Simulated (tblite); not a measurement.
**C5H13O3Si (charge −1): frequency calculation**

The run: frequency calculation of C5H13O3Si, charge −1, SMILES C=C[SiH-](OC)(OC)OC. Method and program: GFN2-xTB harmonic vibrations, gas phase (tblite 0.8.0).

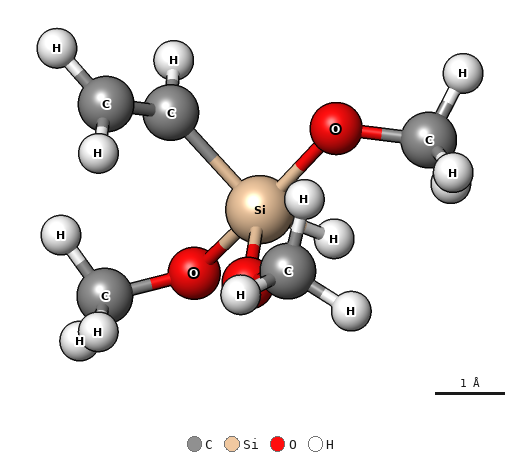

The structure as given in the input (ball-and-stick view, seen at a tilt). Bond lengths as drawn: C–C 1.32 Å, C–H 1.08 to 1.10 Å, C–O 1.36 to 1.38 Å, C–Si 1.94 Å, H–Si 1.50 Å and O–Si 1.68 to 1.79 Å.

**Input file**
```
{"job": {"kind": "ir", "xc": "GFN2-xTB", "basis": "xTB"}, "charge": -1, "multiplicity": 1}
C      0.710517    -0.024393     2.301061
C      0.800443    -0.791160     1.228621
Si     0.306117    -0.352844    -0.591010
O      1.889422     0.187212    -1.038142
C      2.595954     1.111103    -0.307464
O     -1.137753    -1.342274    -0.240357
C     -1.986856    -1.778179    -1.215268
O     -0.375831     1.182114    -0.630930
C     -1.703138     1.436117    -0.367944
H      1.038433    -0.331139     3.293417
H      0.295199     0.971239     2.247579
H      1.237264    -1.778117     1.363185
H      3.530728     1.351405    -0.831897
H      2.843551     0.728007     0.693594
H      2.019050     2.034287    -0.175578
H     -2.841919    -1.094225    -1.357168
H     -2.387930    -2.769327    -0.952560
H     -1.470824    -1.860375    -2.187426
H     -2.274099     1.531926    -1.304743
H     -2.151859     0.636075     0.225776
H     -1.791869     2.382860     0.183767
H      0.371013    -0.964034    -1.960544
```

The first line tells a small driver script what to run in tblite; the rest is the geometry in Å.

Command:
```bash
OMP_NUM_THREADS=1 python <driver script> task.json out
```

**The program's output**
```
mode    cm-1     km/mol
  1      40.4      2.09
  2      59.9      1.91
  3      66.3      2.72
  4     103.9      1.26
  5     106.2      1.82
  6     127.3      0.04
  7     142.9      4.08
  8     163.3      1.83
  9     185.2      5.32
 10     195.9      0.74
 11     205.0      6.11
 12     233.9      3.54
 13     259.6      3.94
 14     311.8      5.41
 15     383.1      3.13
 16     411.5     48.34
 17     462.2     63.66
 18     543.2     11.42
 19     552.5     53.46
 20     608.0    458.49
 21     627.0     96.25
 22     716.1    372.04
 23     887.4     14.46
 24    1005.8     11.60
 25    1050.4      2.84
 26    1080.2    419.34
 27    1107.0     41.74
 28    1132.3     35.02
 29    1136.1    129.86
 30    1151.4      1.37
 31    1155.2      3.62
 32    1159.6      4.51
 33    1162.8     12.91
 34    1165.6     12.94
 35    1180.5     21.53
 36    1284.8      4.27
 37    1408.7      4.42
 38    1414.3     11.66
 39    1425.2      8.33
 40    1437.5      8.22
 41    1493.9      2.63
 42    1499.6      5.66
 43    1501.3      2.32
 44    1518.4      2.53
 45    1518.7      0.23
 46    1520.8      3.99
 47    1679.2      8.72
 48    1925.4    448.64
 49    2770.0    128.31
 50    2795.5    102.10
 51    2826.7    109.04
 52    2830.6    124.60
 53    2847.0    225.17
 54    2858.6    141.14
 55    2868.1    102.73
 56    2894.8     91.55
 57    2929.9    203.18
 58    2945.4     41.89
 59    2980.4    161.63
 60    3063.8     75.80
ZPE 449.306  H(298)-E 488.225  G(298)-E 347.355 kJ/mol  S 472.48 J/(mol K)
```

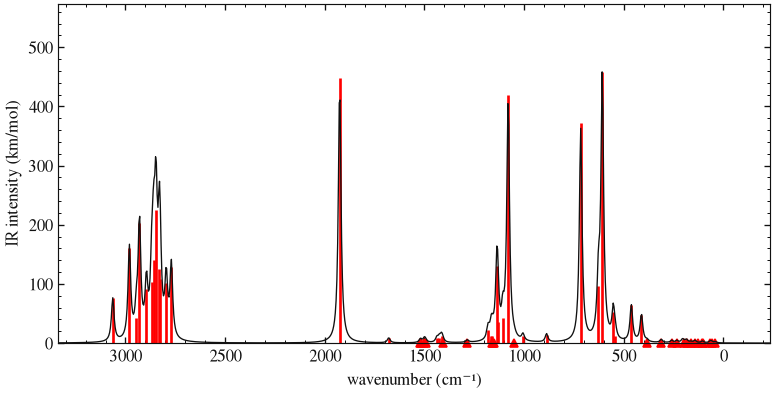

Harmonic infrared spectrum, unscaled: sticks (degenerate modes added up, dark ones marked on the axis) with a Lorentzian envelope of 16 cm⁻¹ full width, scaled to the tallest stick. 60 modes from 40 to 3064 cm⁻¹, none imaginary. The strongest line is at 608 cm⁻¹ (458 km/mol).

**Key numbers**

```tsv
quantity	value
outcome	converged
total energy	−857.1744 eV
zero-point energy	107.3870 kcal/mol
hardware	1 CPU thread, shared host
wall time	1.2 s
peak memory	0.83 GiB
```

Hardware used: one thread of Intel Xeon Platinum 8488C. The machine was shared with other jobs.
